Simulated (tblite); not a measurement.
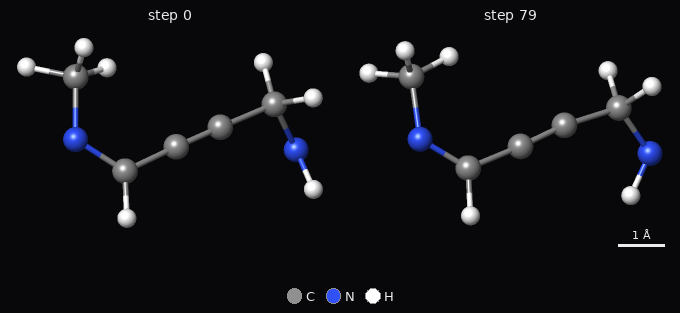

The structure of C₅H₇N₂ (multiplicity 2) before (left) and after (right) a relaxation, at one scale.

Style: ball-and-stick. Shown at a tilt.

These are results of GFN2-xTB geometry optimisation, gas phase in tblite, not measurements. 

Describe what moved and what it gained.

Answer. Over 79 geometry steps the energy falls by 0.442 eV. The largest move after the best rigid fit is that of an H atom, 0.53 Å. By element the largest moves are H 0.53 Å, N 0.39 Å, C 0.14 Å. Near-neighbour distances that change, for instance: C–N 1.472 → 1.396 Å, C–N 1.305 → 1.262 Å, H–N 1.059 → 1.017 Å, C–H 1.126 → 1.091 Å. Bond angles that change, for instance: H–C–H 113.3° → 103.2°, C–C–N 110.9° → 118.2°, C–C–C 178.9° → 172.6°. Among other motions, groups turn about C–N by about 65°, C–N by about 20°.

Time and hardware: the GFN2-xTB geometry optimisation behind this (14 atoms in its input) took 0.41 s of wall time on one thread of Arm Neoverse V1, with a peak memory of 0.18 GiB. The host was shared with other jobs.
